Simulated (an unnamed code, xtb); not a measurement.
**Ligand exchange: GeH2Br2 + CHClF2 → GeH3Br + CBrClF2**

Species: GeH2Br2 `[Br][GeH2][Br]`, singlet; CHClF2 (difluorochloromethane) `FC(F)Cl`, singlet; GeH3Br `[GeH3][Br]`, singlet; CBrClF2 `FC(F)(Cl)Br`, singlet. The partners trade Br for H: Ge–Br and C–H bonds give way to Ge–H and C–Br.

Shapes, held fixed at every level: PBE0-D4/def2-TZVP. Programs: unnamed code, xtb 6.7.1. The zero-point and thermal change to 298 K, harmonic and unscaled (PBE0-D4/def2-TZVP), is -12.0 kJ/mol.

| level | kind | ΔH(298 K) (kJ/mol) | less CCSD(T)/def2-TZVPP | core time (sum over the molecules) |
| --- | --- | --- | --- | --- |
| GFN1-xTB | semi-empirical | +139.0 | -8.4 | – |
| HF/def2-SVP | Hartree–Fock | +174.0 | +26.6 | – |
| SPW92/def2-TZVPP | LDA | +126.5 | -20.9 | 8.4 s |
| BHLYP-D4/def2-TZVPP | global hybrid | +158.8 | +11.4 | 21 s |
| wB97X-V/def2-TZVPP | range-separated hybrid | +144.1 | -3.3 | 51 s |
| MP2/def2-TZVPP | perturbation theory | +150.1 | +2.7 | – |
| CCSD(T)/def2-SVP | coupled cluster or CI | +143.8 | -3.6 | 23 s |
| CCSD(T)/def2-TZVPP | coupled cluster or CI | +147.4 | 0.0 | 3.2 min |

The highest level, CCSD(T)/def2-TZVPP, gives ΔH(298 K) = +147.4 kJ/mol; the levels span +126.5 to +174.0. The column of differences is taken from that level and isn't an error. No measured value is set beside it here. Relativity is left out for Br, Ge unless named. Correlated rows may include outer-core shells of Br, Ge, which these sets cover unevenly. Core time is wall time times threads, on shared x86 and Arm servers, and rough.

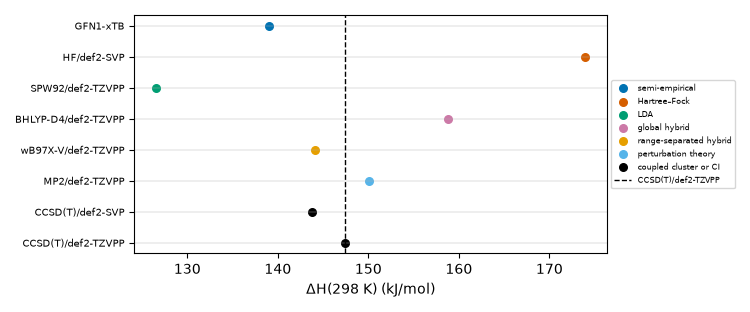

The values of the table, level by level.

Time and hardware: timed runs on 1 to 4 threads of various AMD EPYC, Arm Neoverse and Intel Xeon processors (where recorded). For example: PBE0-D4/def2-TZVP vibrational analysis in the unnamed code (4 runs, 5 atoms), 21 to 61 s each on 2 to 4 threads. Some hosts were shared with other jobs. The unnamed code was a development build.
